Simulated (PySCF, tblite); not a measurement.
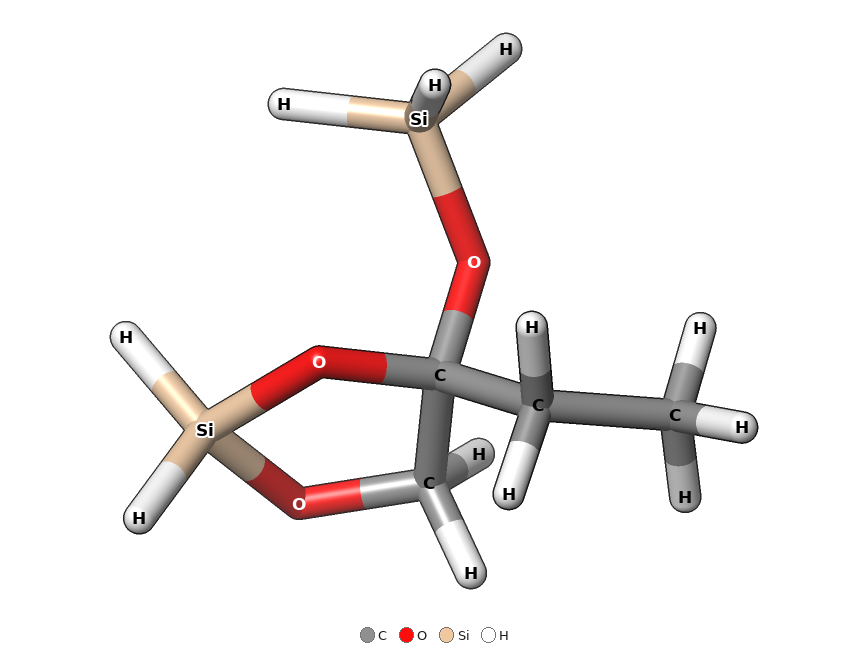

A stick model of a molecule. Every bond is drawn as one stick, whatever its order.

Computed geometry: GFN2-xTB optimisation. A GFN2-xTB frequency run at this geometry shows a minimum.

> What is the molecular formula?

C4H12O3Si2, 21 atoms: 4 carbon, 12 hydrogen, 3 oxygen and 2 silicon.

> How many bonds of each kind are drawn?

7 C–H, 5 Si–H, 3 C–C, 3 C–O, 3 O–Si.

> Describe its rings.

Independent rings (smallest set): 1 of 5 members.

> Give the symmetry (Schoenflies symbol).

C1.

The parts below concern this one geometry. Atoms keep their numbers from picture to picture.

Shape

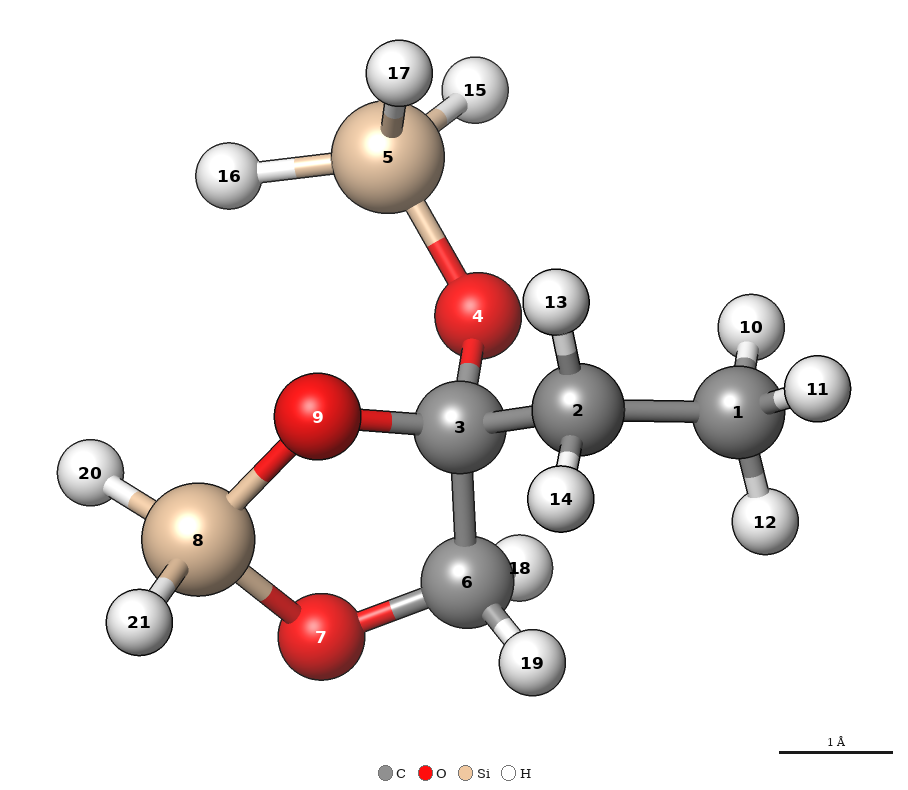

The atoms are numbered. A GFN2-xTB frequency run at this geometry shows a minimum.

> How are the neighbours of atom 2 arranged?

C2 has 4 neighbours (C1 at 1.52, C3 at 1.53, H13 at 1.09, H14 at 1.09 Å); the arrangement is tetrahedral.

> How are the neighbours of atom 7 arranged?

O7 has 2 neighbours (C6 at 1.40, Si8 at 1.63 Å); the arrangement is bent.

> Describe the coordination of atom 5.

Si5 has 4 neighbours (O4 at 1.63, H15 at 1.46, H16 at 1.46, H17 at 1.46 Å); the arrangement is tetrahedral.

> Describe the coordination of atom 1.

C1 has 4 neighbours (C2 at 1.52, H10 at 1.09, H11 at 1.09, H12 at 1.09 Å); the arrangement is tetrahedral.

> What is the dihedral angle O4–C3–C6–O7?

101° in size, that is anticlinal.

Dipole moment

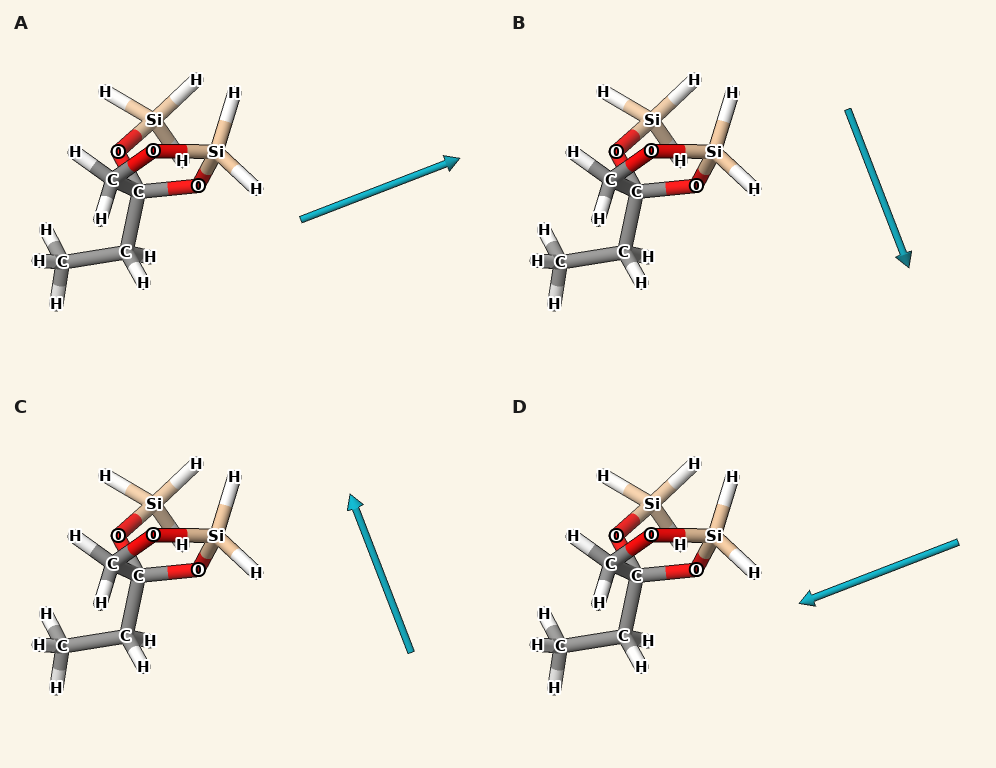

The same molecule four times, each with an arrow. A GFN2-xTB frequency run at this geometry shows a minimum. Method: PBE0/pcSseg-1, gas phase (PySCF 2.14.0).

> Which arrow points along the dipole moment, from the negative to the positive end?

B. The dipole moment is 0.82 D.

Ring current

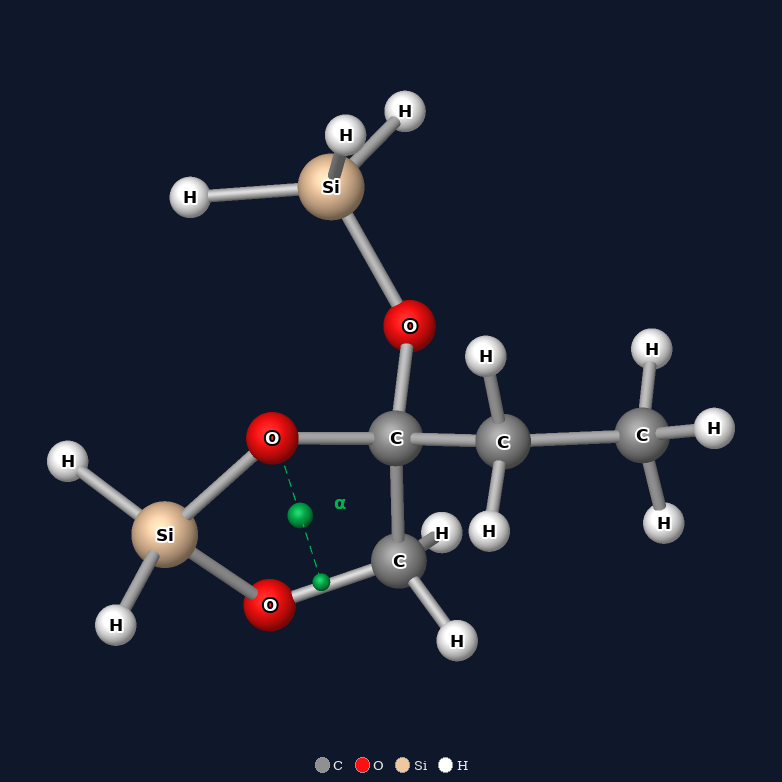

The small points mark where nucleus-independent chemical shifts (NICS) were computed: at the centre of each lettered ring and 1 Å above and below it. A GFN2-xTB frequency run at this geometry shows a minimum. Properties computed with GIAO PBE0/pcSseg-1 NMR shielding, non-relativistic, gas phase (PySCF 2.14.0).

Give NICS(0), NICS(1) and the out-of-plane component NICS(1)zz for each ring (means of the two sides).

```
ring  members  NICS(0)  NICS(1)  NICS(1)zz
   α   C2O2Si     −6.9     −2.4       −4.4
```

Values in ppm.

> What do the values say about the ring currents?

Ring α: weak, as in a non-aromatic ring. NICS is one index among several.

NMR shielding

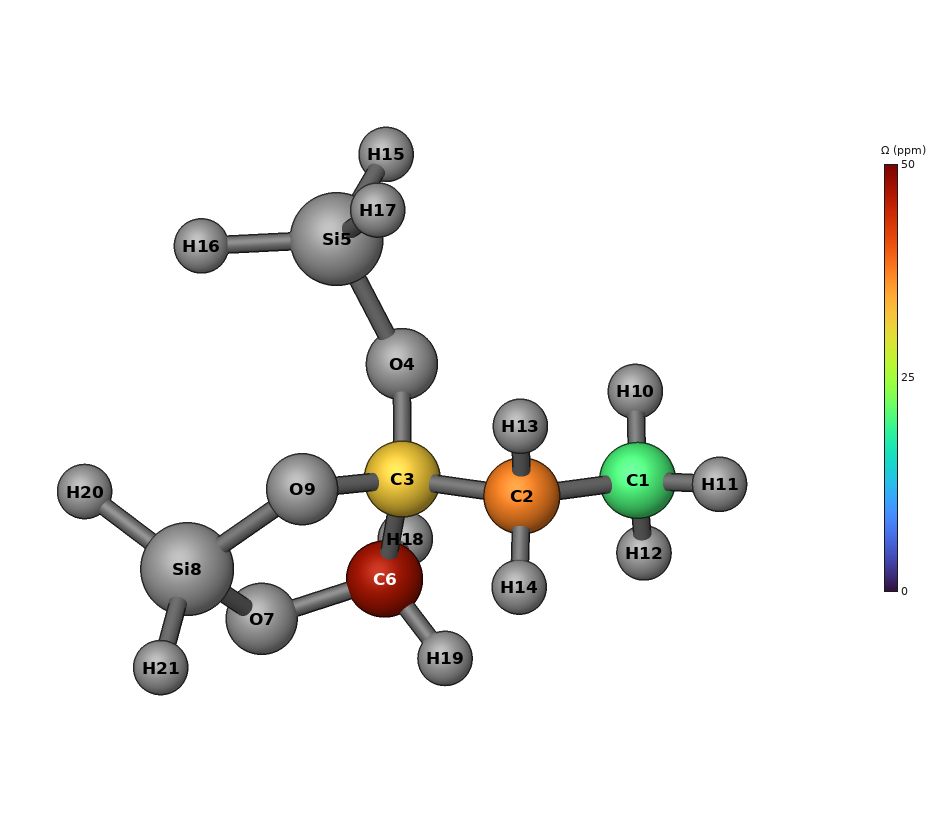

The C atoms are coloured by the span of their shielding tensor. A GFN2-xTB frequency run at this geometry shows a minimum. Properties computed with GIAO PBE0/pcSseg-1 NMR shielding, non-relativistic, gas phase (PySCF 2.14.0). Principal shieldings σ11 ≤ σ22 ≤ σ33, span Ω = σ33 − σ11, skew κ = 3(σiso − σ22)/Ω.

> Which C atom has the most anisotropic shielding?

C6, with a span of 47 ppm.

Give the shielding tensors of the C atoms.

```tsv
atom	σ11	σ22	σ33	σiso	Ω	κ
C1	167.6	173.6	188.0	176.4	20.4	0.41
C2	131.9	143.5	169.2	148.2	37.2	0.38
C3	70.1	74.6	102.1	82.3	31.9	0.72
C6	88.2	100.5	135.2	108.0	47.0	0.48
```

Shieldings and span in ppm.

Charges

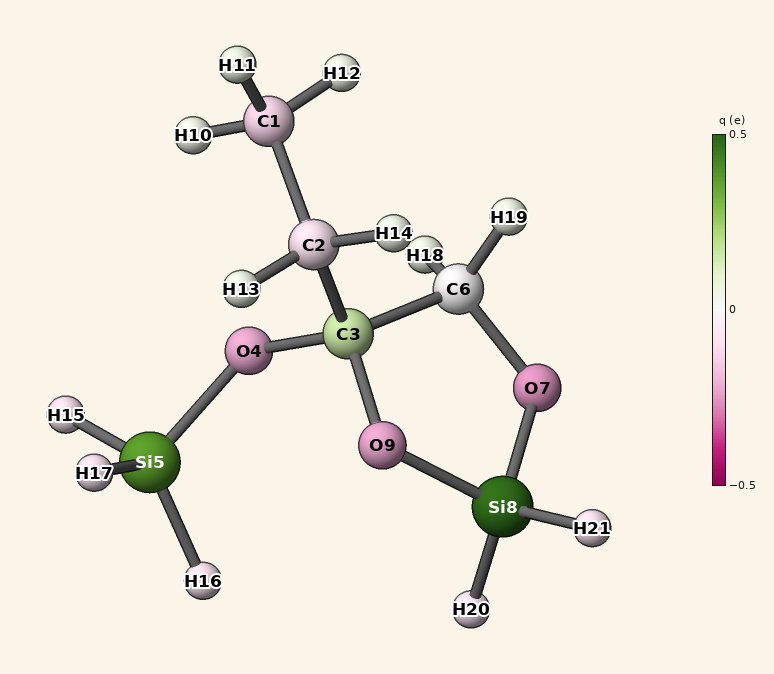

Atoms are coloured by their Hirshfeld charges. A GFN2-xTB frequency run at this geometry shows a minimum. Properties computed with PBE0/pcSseg-1, gas phase (PySCF 2.14.0).

> Which atom carries the highest charge (most positive or least negative)?

Si8 (0.47 e).

> And the lowest?

O7 (−0.24 e).

Give the Hirshfeld charges atom by atom.

```
atom  value (e)
  C1      −0.12
  C2      −0.08
  C3       0.15
  O4      −0.21
 Si5       0.37
  C6      −0.01
  O7      −0.24
 Si8       0.47
  O9      −0.22
 H10       0.04
 H11       0.04
 H12       0.04
 H13       0.04
 H14       0.04
 H15      −0.08
 H16      −0.08
 H17      −0.08
 H18       0.05
 H19       0.04
 H20      −0.07
 H21      −0.08
```

The geometry is semi-empirical. Around Si such bond lengths and angles can be off by a tenth of an ångström or more and by several degrees, and values that hang on the shape move with them.

Wall times with 21 atoms in the input: PBE0/pcSseg-1 NMR shielding in PySCF, 2.6 min, on one thread of Intel Xeon at 2.5 GHz. The hosts were shared with other jobs, which can slow a run.
